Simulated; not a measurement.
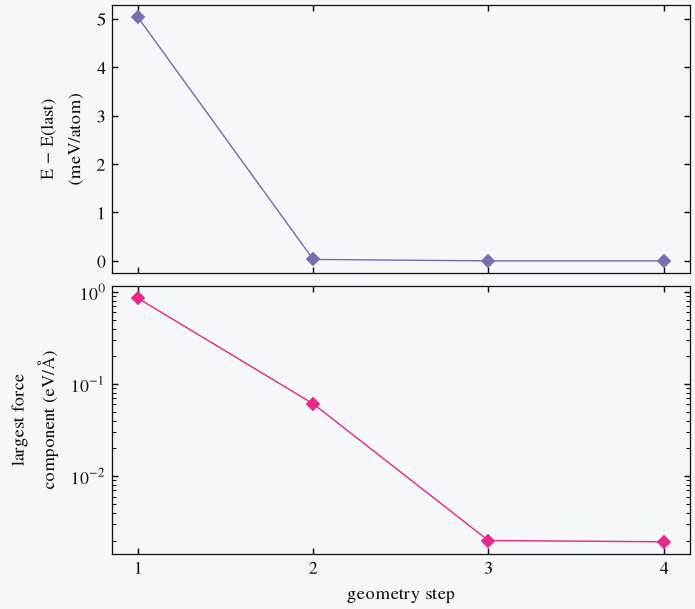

Figure made from data computed with an electronic-structure code.

History of a geometry optimisation. Only the atoms move.

```
crystal:
  lattice:
    - [12.0, 0.0, 0.0]
    - [0.0, 12.2, 0.0]
    - [0.0, 0.0, 12.4]
  atoms:
    - { symbol: H, position: [0.5, 0.5, 0.4701209677] }
    - { symbol: H, position: [0.5, 0.5, 0.5298790323] }
basis:
  ecutwfc: 600
  ecutrho_ratio: 5
kpoints:
  mp_grid: { grid: [1, 1, 1] }
hamiltonian:
  xc: lda
scf:
  occupations: { method: gaussian, width: 0.01 }
output:
  forces: true
  stress: true
  eigenvalues: true
relax:
  f_tol: 0.01
  max_steps: 40
```

Question: How did it end, and what did it gain?

Answer: The optimisation met its thresholds at geometry 4, counting the start as the first. The energy fell by about 5 meV/atom from the first step to the last. The largest force component goes from about 0.85 eV/Å at the start to 1.9 × 10⁻³ eV/Å at the end.

Cost: the LDA relaxation behind this (2 atoms in its input) took 4 s of wall time on 4 threads (processor not recorded). The program was a development build.
